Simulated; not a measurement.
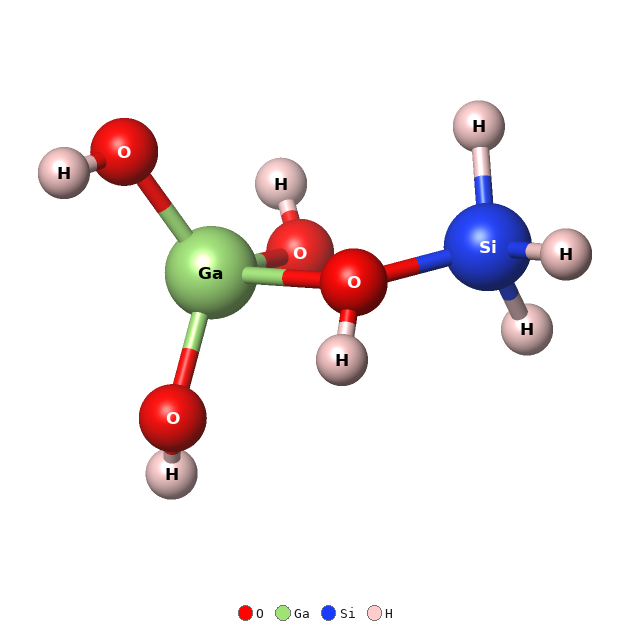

The structure as it stands in the input.

The calculation was set up as follows.

```yaml
crystal:
  periodic: [false, false, false]
  atoms:
    - {symbol: O, position_ang: [-1.175681, -0.801730, -1.092421]}
    - {symbol: Ga, position_ang: [-0.487806, -0.967766, 0.565275]}
    - {symbol: O, position_ang: [0.992163, -1.979722, 0.814733]}
    - {symbol: O, position_ang: [-1.596708, -0.650053, 1.931407]}
    - {symbol: O, position_ang: [0.765943, 0.687880, 0.354964]}
    - {symbol: Si, position_ang: [0.577604, 1.728331, -0.968246]}
    - {symbol: H, position_ang: [-2.131883, -0.729236, -1.095767]}
    - {symbol: H, position_ang: [1.103477, -2.672448, 0.161827]}
    - {symbol: H, position_ang: [-1.267544, -0.987778, 2.766245]}
    - {symbol: H, position_ang: [1.619614, 0.247831, 0.465429]}
    - {symbol: H, position_ang: [0.890567, 1.033847, -2.234372]}
    - {symbol: H, position_ang: [-0.810130, 2.217685, -0.895777]}
    - {symbol: H, position_ang: [1.540885, 2.838460, -0.758498]}
basis:
  gaussian: {orbitals: "6-31G*"}
magnetization: {spin_polarized: true, initial_magnetization: 0}
hamiltonian: {xc: {name: PBE}, dispersion: d3bj}
md: {timestep: 0.5 fs, n_steps: 30, ensemble: nvt_langevin, temperature: 1500, initial_velocities: maxwell_boltzmann, friction: 0.01, seed: 849}
```

It was started with:

```sh
dft run in.yaml --threads 4 --pin off --events-out ev --progress --plain --max-ram 11315MiB
```

Result (its end):

```
mean field -68531.03659676 eV, -2518.4691429258 hartree, gradient 5.0e-5 eV, S^2 0.000000; 1 other end points of the search recorded, 0 dependent functions left out
the calculation of the forces begins
reference -68531.03666063 eV, -2518.4691452732 hartree; 42, 42 occupied and 86, 86 virtual orbitals, 1462 factors
md step    30: t =    15.00 fs  T =   887.4 K  F+E_penalty+E_count = -68531.30104193 eV  E_kin = 1.491164 eV  (33 SCF iters, 3 dispersion substeps)
Total energy: -68531.30110581 eV, -2518.4788634542 hartree
Atom 0 at    -1.419347    -0.903608    -0.999182 Å, force     0.195360    -0.623885     0.075944 eV/Å
Atom 1 at    -0.481252    -0.976526     0.564241 Å, force     0.257204     0.072654     0.645248 eV/Å
Atom 2 at     1.007719    -2.117189     0.916501 Å, force    -0.513828     0.906476    -2.987682 eV/Å
Atom 3 at    -1.587500    -0.444484     1.906143 Å, force     0.372705    -0.171602     0.003348 eV/Å
Atom 4 at     0.853689     0.659715     0.339088 Å, force     0.363391    -0.656389    -0.334360 eV/Å
Atom 5 at     0.635607     1.709493    -1.030658 Å, force     0.613902     0.425282     0.368060 eV/Å
Atom 6 at    -2.062422    -1.596312    -0.709763 Å, force    -0.304044     0.267631    -0.648913 eV/Å
Atom 7 at     1.168798    -2.163000    -0.120659 Å, force     0.199614    -0.540189     2.269399 eV/Å
Atom 8 at    -0.911164    -0.412200     2.608427 Å, force    -0.209081     0.135205     0.749594 eV/Å
Atom 9 at     1.701594     0.126815     0.423727 Å, force    -0.646808     0.477457    -0.087881 eV/Å
Atom 10 at     0.778739     1.091917    -2.373413 Å, force     0.418217    -0.256594    -0.021836 eV/Å
Atom 11 at    -0.699460     2.258024    -1.008788 Å, force    -0.935213     0.120860     0.327033 eV/Å
Atom 12 at     1.552794     2.852469    -0.701149 Å, force     0.188581    -0.156906    -0.357954 eV/Å
Dipole moment:     0.654394     0.313548    -0.375274 e Å
```

The run converged.

Time and hardware: the run behind this (13 atoms in its input) took 95 s (wall time) on 4 threads of Arm Neoverse V1. The host was shared with other jobs. The program was a development build.
